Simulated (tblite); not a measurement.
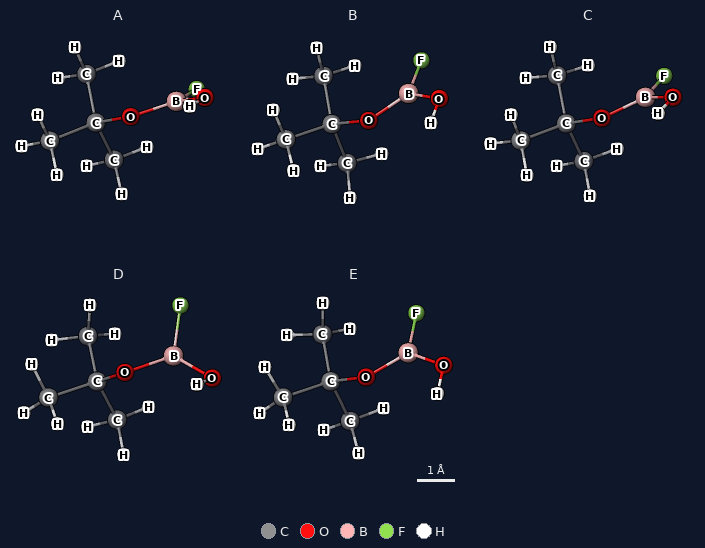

5 geometries from one relaxation of C4H10BFO2, in shuffled order. Style: ball-and-stick. Shown at a tilt.

All numbers below come from tblite, GFN2-xTB geometry optimisation, gas phase. 

**Put them in the order of the run, from the start to the converged end.**

D, E, B, C, A. They are steps 0, 10, 40, 63, 113, at +1.973 eV, +0.165 eV, +0.053 eV, +0.024 eV relative to the last. The F atom moves most after the best rigid fit: 1.47 Å. Largest moves by element: F 1.47 Å, O 0.72 Å, H 0.62 Å, B 0.16 Å, C 0.16 Å. Among the contacts that change: B–O 1.482 → 1.345 Å, B–O 1.447 → 1.337 Å, B–F 1.451 → 1.343 Å, H–O 1.013 → 0.956 Å. Among the angles between lasting bonds that change: C–O–B 114.9° → 127.9°, B–O–H 104.7° → 114.5°, C–C–H 104.6° → 109.9°. Among other motions, groups turn about C–C by about 25°. Over 113 geometry steps the energy falls by 1.973 eV.

Timing: the GFN2-xTB geometry optimisation behind this (18 atoms in its input) took 1.5 s (wall time) on one thread of Intel Xeon at 2.7 GHz, with a peak memory of 0.18 GiB. The host was shared with other jobs, which can slow a run.
